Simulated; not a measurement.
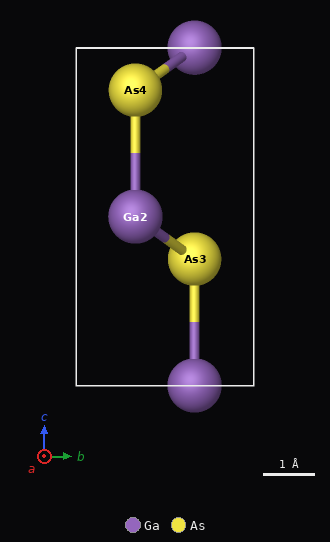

Figure 1. The structure as given in the input (ball-and-stick view of the cell of the calculation, along the a axis; atoms are numbered from 1 in the order of the input).

## Single-point calculation, with input and output: GaAs

System: GaAs (P6₃mc, 4 atoms in the cell).
Method: DFT, LDA, plane waves, PAW, no spin polarisation.

Figures and captions count atoms from 1; the log counts them from 0 in places.

### Input
```yaml
crystal:
  lattice:
    - [4.0502701238, 0.0, 0.0]
    - [-2.0251350619, 3.5076368194, 0.0]
    - [0.0, 0.0, 6.6758472266]
  atoms:
    - { symbol: Ga, position: [0.3333333333, 0.6666666667, 0.0009649814] }
    - { symbol: Ga, position: [0.6666666667, 0.3333333333, 0.5009649814] }
    - { symbol: As, position: [0.3333333333, 0.6666666667, 0.3750350186] }
    - { symbol: As, position: [0.6666666667, 0.3333333333, 0.8750350186] }
kpoints:
  mp_grid: { grid: [9, 9, 5] }
  band_path:
    path:
      - [0.0, 0.0, 0.0]
      - [0.5, 0.0, 0.0]
      - [0.3333333333, 0.3333333333, 0.0]
      - [0.0, 0.0, 0.0]
      - [0.0, 0.0, 0.5]
      - [0.5, 0.0, 0.5]
      - [0.3333333333, 0.3333333333, 0.5]
      - [0.0, 0.0, 0.5]
      - [0.5, 0.0, 0.5]
    npoints: 8
scf:
  occupations: { method: fermi_dirac, width: 0.1 }
  initial_density: { chi_scale: 0.3 }
hamiltonian:
  xc: lda
  pseudopotentials: { kind: paw }
output:
  forces: true
  stress: true
  eigenvalues: true
  populations: true
  write_density: true
  write_potential: true
  elf: true
  volumetric_format: npy
```

Machine: 1 thread of Intel Xeon @ 2.90GHz (Ice Lake), 64 GiB of memory available, shared host.

Launch command:
```bash
dft run input.yaml --threads 1 --pin off --max-ram 3072MiB --backend cpu --events-out ev --progress --plain --runs-dir out
```

### The program's output
```
Engine: dft, x86_64-unknown-linux-gnu
Pseudopotentials: kind: paw
Pseudopotential: Ga, paw, valence charge 13, recommended cutoff 420 eV (normal), Ga.paw
Pseudopotential: As, paw, valence charge 15, recommended cutoff 420 eV (normal), As.paw
Functional definition: SPW92
  exchange = slater_x
  correlation = pw_c
Crystal: 4 atoms, lattice volume = 94.843 Å³
Basis set: ecut = 420 eV, 1811 PW (Γ)
Bands: 34, of which v1, the nominal top of the filled ones, is band 28 counted from 1 (27 counted from 0)
Symmetry: 12 space group operations
Space group: P63mc (ITA 186), of the structure as read, at distance tolerance 4.6e-5 Å
k-points: 36 of 405 (time reversal used)
Non-local potential: Ga, projectors of the file, l = 0: 2, l = 1: 2, l = 2: 3, l = 3: 1
Non-local potential: As, projectors of the file, l = 0: 2, l = 1: 2, l = 2: 3, l = 3: 1
PAW form: soft (Blöchl's): semilocal exchange-correlation on the pseudo side does not see the compensation charge
PAW frozen core: Ga, regenerated for the run's functional, and the local potential with it (the file was generated under x = pbe(κ = 0.804, μ = 0.2195149727645171), c = pbe(β = 0.06672455060314922))
PAW frozen core: As, regenerated for the run's functional, and the local potential with it (the file was generated under x = pbe(κ = 0.804, μ = 0.2195149727645171), c = pbe(β = 0.06672455060314922))
PAW one-centre angular grid: Ga, 590 points (default); XC on 64 Gauss nodes
PAW one-centre angular grid: As, 590 points (default); XC on 64 Gauss nodes
Initial density: superposition of atomic densities (chi_scale 0.3, normalization cell, long waves kept (reshape's long-wave potential 0.00 eV rms))
Initial wavefunctions: pseudopotential atomic-orbital guess
Functional: x = slater, c = lda
SCF iter   1: F=—  HF=-16964.233460 eV  |F-HF|=—  |Δ(HF+E_count)|=         —  Δρ=6.43e-2  dr2=4.17e0  ethr=3.10e-3  ⟨swp⟩=5.6  Hψ=4590  notcnv=0
preconditioner: auto → Kerker (q_TF=auto, 2.499 Å⁻¹)  [metal: Δε(μ)=0.176 eV  Ē_g=16.175 eV  σ=0.100 eV  W_gap=0.41  n_scr=22 (ndim 8)  ℏωp=22.9 eV  f_vac=0.022  D(μ)=0.09/eV (n_scr^D=0)]
SCF iter   2: F=—  HF=-16963.034869 eV  |F-HF|=—  |Δ(HF+E_count)|=    1.20e0  Δρ=3.07e-2  dr2=1.10e0  ethr=3.10e-3  ⟨swp⟩=2.9  Hψ=2449  notcnv=0  defer=6
preconditioner: auto → Resta (q_TF=auto, 2.499 Å⁻¹)  ε∞=3.3  [insulator: Δε(μ)=0.356 eV  Ē_g=15.215 eV  σ=0.100 eV  W_gap=0.69  n_scr=22 (ndim 8)  ℏωp=22.9 eV  f_vac=0.026  D(μ)=0.06/eV (n_scr^D=0)  ε∞_Penn≈3.3]
SCF iter   3: F=—  HF=-16962.524237 eV  |F-HF|=—  |Δ(HF+E_count)|=   5.11e-1  Δρ=1.33e-2  dr2=1.85e-1  ethr=1.96e-3  ⟨swp⟩=2.0  Hψ=2077  notcnv=0  defer=6
SCF iter   4: F=—  HF=-16962.435884 eV  |F-HF|=—  |Δ(HF+E_count)|=   8.84e-2  Δρ=3.55e-3  dr2=1.10e-2  ethr=3.30e-4  ⟨swp⟩=2.0  Hψ=2077  notcnv=0  defer=6
SCF iter   5: F=—  HF=-16962.439733 eV  |F-HF|=—  |Δ(HF+E_count)|=   3.85e-3  Δρ=8.29e-4  dr2=1.25e-3  ethr=1.96e-5  ⟨swp⟩=2.0  Hψ=1938  notcnv=0  defer=6
SCF iter   6: F=—  HF=-16962.438293 eV  |F-HF|=—  |Δ(HF+E_count)|=   1.44e-3  Δρ=2.98e-4  dr2=8.16e-5  ethr=2.23e-6  ⟨swp⟩=2.0  Hψ=2227  notcnv=0  defer=6
SCF iter   7: F=—  HF=-16962.438372 eV  |F-HF|=—  |Δ(HF+E_count)|=   7.87e-5  Δρ=1.33e-4  dr2=1.97e-5  ethr=1.46e-7  ⟨swp⟩=2.0  Hψ=2120  notcnv=0  defer=6
SCF iter   8: F=—  HF=-16962.438388 eV  |F-HF|=—  |Δ(HF+E_count)|=   1.67e-5  Δρ=1.48e-5  dr2=2.41e-7  ethr=3.52e-8  ⟨swp⟩=3.0  Hψ=2252  notcnv=0  defer=6
SCF iter   9: F=-16962.438389 eV  HF=-16962.438389 eV  |F-HF|=3.70e-9  |Δ(HF+E_count)|=   2.34e-7  Δρ=3.39e-6  dr2=1.09e-8  ethr=1.79e-10  ⟨swp⟩=9.6  Hψ=8223  notcnv=0
SCF 1 converged in 9 iterations: F = -16962.438389 eV  dr2 = 1.09e-8
  greatest PAW one-centre occupation: 0.999 electrons in one spin orbital (limit 2), on the As atom at site 3 (counted from 0), in its partial waves of l = 2
NSCF: frozen V_eff on 65 k-points
SCF converged after 9 iterations
Free energy (F): -16962.438389 eV
Harris-Foulkes:  -16962.438389 eV  (|F-HF|=3.70e-9)
Internal energy: -16962.436090 eV  (E = F + TS)
E sigma→0 (E₀):  -16962.437240 eV
Entropy (-TS):   -0.002298 eV (-0.575 meV/atom)
Fermi energy:    7.477673 eV
--- Per-component energies (eV) ---
  E_band       = -678.440408
  E_kinetic    = 437.870352
  E_local      = -8008.666894  (includes V_loc(G=0)·N_el)
  E_nonlocal   = -477.169570
  E_hartree    = 4009.957199
  E_xc         = -294.368217
  E_vxc        = -274.877964  (∫ρ·V_xc dr)
  E_paw        = -7333.821361  (= ΣΔE_a)
  E_vpaw       = -375.513653  (= ΣTr[D̂ρ^β])
  E_aug_tail   = -0.000220  (compensation charges beyond the density's cutoff)
  E_ewald      = -5303.844800
  E_core_change = 7.607420  (= ΣΔE_core)
  E_smearing   = -0.002298  (= −TS)
  E_closure    = 0.000000  (closes the sum)
  Σ components = -16962.438389   (vs F -16962.438389, Δ=0.00e0)
--- Forces (eV/Å), atoms counted from 1 ---
  atom   1  Ga     0.00000000    -0.00000000    -0.01285945
  atom   2  Ga     0.00000000    -0.00000000    -0.01285945
  atom   3  As     0.00000000    -0.00000000     0.01285414
  atom   4  As     0.00000000     0.00000000     0.01285414
  max |Σ_I F_I| component: 1.06e-5 eV/Å
--- Stress (GPa, compression-positive) ---
       -4.686468      -0.000000       0.000000
        0.000000      -4.686468       0.000000
        0.000000       0.000000      -4.664436
  P = ⅓ Tr σ = -4.6791 GPa (-46.791 kbar)
--- Band table (eV; the first three rows and the last of 36) ---
  k-point 0: bands = ["-28.0113", "-28.0111", "-28.0088", "-28.0088", "-28.0085", "-28.0085", "-28.0011", "-28.0011", "-28.0006", "-28.0006", "-7.6579", "-7.5939", "-7.5912", "-7.5912", "-7.5805", "-7.5805", "-7.5323", "-7.5323", "-7.5218", "-7.5218", "-5.2250", "-3.6270", "0.7850", "6.1394", "6.1394", "7.1193", "7.2821", "7.3197", "7.3197", "7.7811", "10.7540", "10.7540", "11.0991", "12.5950"]
  k-point 1: bands = ["-28.0112", "-28.0111", "-28.0088", "-28.0088", "-28.0085", "-28.0085", "-28.0010", "-28.0010", "-28.0006", "-28.0006", "-7.6521", "-7.6004", "-7.5904", "-7.5904", "-7.5817", "-7.5817", "-7.5311", "-7.5311", "-7.5227", "-7.5227", "-5.1174", "-3.8601", "1.2349", "5.5163", "6.2286", "6.2286", "7.1720", "7.1720", "7.9034", "8.5367", "10.9035", "10.9035", "11.0608", "12.3488"]
  k-point 2: bands = ["-28.0112", "-28.0111", "-28.0087", "-28.0087", "-28.0086", "-28.0086", "-28.0009", "-28.0009", "-28.0008", "-28.0008", "-7.6367", "-7.6170", "-7.5880", "-7.5880", "-7.5847", "-7.5847", "-7.5282", "-7.5282", "-7.5250", "-7.5250", "-4.8078", "-4.3457", "2.3602", "3.8508", "6.4791", "6.4791", "6.8330", "6.8330", "8.2503", "8.6894", "11.2940", "11.2940", "11.8232", "11.8232"]
  k-point 35: bands = ["-28.0106", "-28.0106", "-28.0085", "-28.0085", "-28.0085", "-28.0083", "-28.0007", "-28.0006", "-28.0006", "-28.0005", "-7.6709", "-7.6709", "-7.5717", "-7.5659", "-7.5659", "-7.5648", "-7.5309", "-7.5292", "-7.5292", "-7.5278", "-3.0805", "-3.0805", "0.7558", "0.7558", "3.4363", "3.9140", "5.5153", "5.5153", "9.4274", "9.4274", "11.2096", "12.7390", "13.2567", "13.2567"]
--- Löwdin populations: 4 sites ---
  site symbol       q [e]
     0     Ga     12.9581
     1     Ga     12.9581
     2     As     15.0022
     3     As     15.0022
  spilling = 0.001416 (of n_electrons = 56.000000)
```

### File populations.tsv
```
# site	symbol	l	j	q
# orbitals = lowdin
# n_electrons = 56.000000
# spilling = 0.001416
0	Ga	0_4S	-	1.165158
0	Ga	1_4P	-	1.804273
0	Ga	2_3D	-	9.988692
1	Ga	0_4S	-	1.165158
1	Ga	1_4P	-	1.804273
1	Ga	2_3D	-	9.988692
2	As	0_4S	-	1.498729
2	As	1_4P	-	3.506255
2	As	2_3D	-	9.997236
3	As	0_4S	-	1.498729
3	As	1_4P	-	3.506255
3	As	2_3D	-	9.997236
```

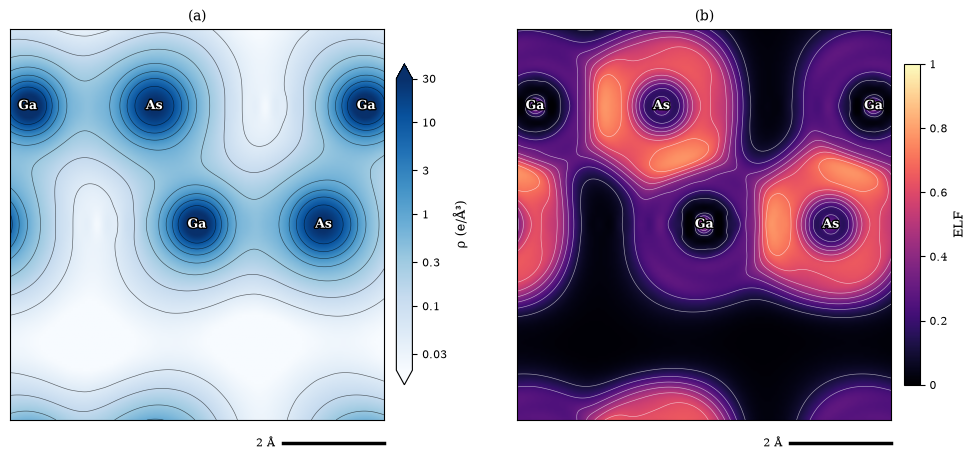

Figure 2. (a) valence pseudo-density; (b) electron localisation function on the (110) plane of the conventional cell. Ga–As (2.48 Å): ρ at the midpoint is about 0.47 e/Å³; the ELF peaks at about 0.80 between the atoms (a shared electron pair). Away from the nuclei the density in this plane falls to 0.01 e/Å³ at its lowest. The strong features right at Ga lie inside the PAW spheres (semicore, d or f shells) and say nothing about bonding. In a PAW calculation such maps are meaningful between the atoms, not at the nuclei.

### Summary

- outcome: converged
- space group (tolerance 0.01 Å): P6₃mc (186)
- electrons treated: 56
- free energy: −16962.4384 eV
- Fermi energy: 7.478 eV
- pressure: −4.68 GPa
- largest force (length of the vector): 0.013 eV/Å
- wall time: 17 s
- peak memory: 0.44 GiB

### Remarks

Settings chosen away from the usual ones: hamiltonian.xc = "lda", scf.initial_density.chi_scale = 0.3.
